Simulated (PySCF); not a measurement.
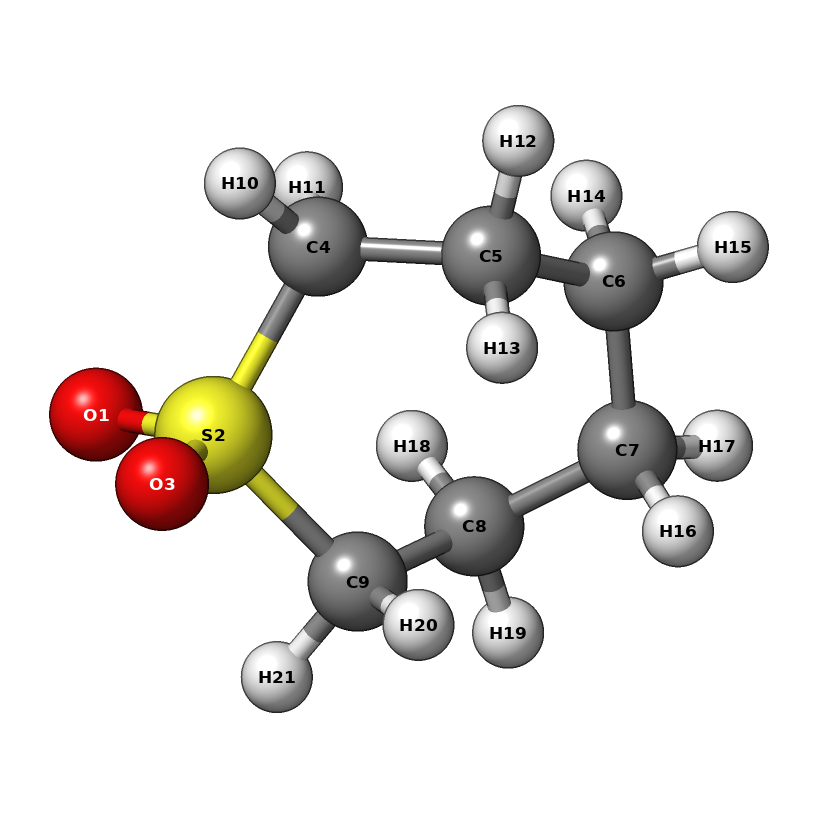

Every bond is drawn as one stick. The geometry was computed by an optimisation with PBE0-D3(BJ)/def2-SVP. No frequency run is at hand to confirm it as a minimum. Computed with PBE0/pcSseg-1 in acetonitrile (IEF-PCM) (PySCF 2.14.0).

List the Mayer bond orders of O1–S2, S2–O3, S2–C4, S2–C9, C4–C5, C5–C6, C6–C7, C7–C8, C8–C9 (bonds between heavy atoms, one of each equivalent set). Atoms whose distances differ by more than 0.02 Å in this geometry are listed apart.

```json
{"bond": "O1–S2", "Mayer order": "1.65", "length (Å)": "1.463"}
{"bond": "S2–O3", "Mayer order": "1.65", "length (Å)": "1.463"}
{"bond": "S2–C4", "Mayer order": "0.88", "length (Å)": "1.802"}
{"bond": "S2–C9", "Mayer order": "0.89", "length (Å)": "1.798"}
{"bond": "C4–C5", "Mayer order": "1.01", "length (Å)": "1.520"}
{"bond": "C5–C6", "Mayer order": "1.03", "length (Å)": "1.528"}
{"bond": "C6–C7", "Mayer order": "1.04", "length (Å)": "1.526"}
{"bond": "C7–C8", "Mayer order": "1.03", "length (Å)": "1.527"}
{"bond": "C8–C9", "Mayer order": "1.00", "length (Å)": "1.520"}
```

The PBE0/pcSseg-1 NMR shielding run behind this (21 atoms in its input) took 61 s on one thread of Intel Xeon Platinum 8259CL, with a peak memory of 1.2 GiB. The host was shared with other jobs, which can slow a run.
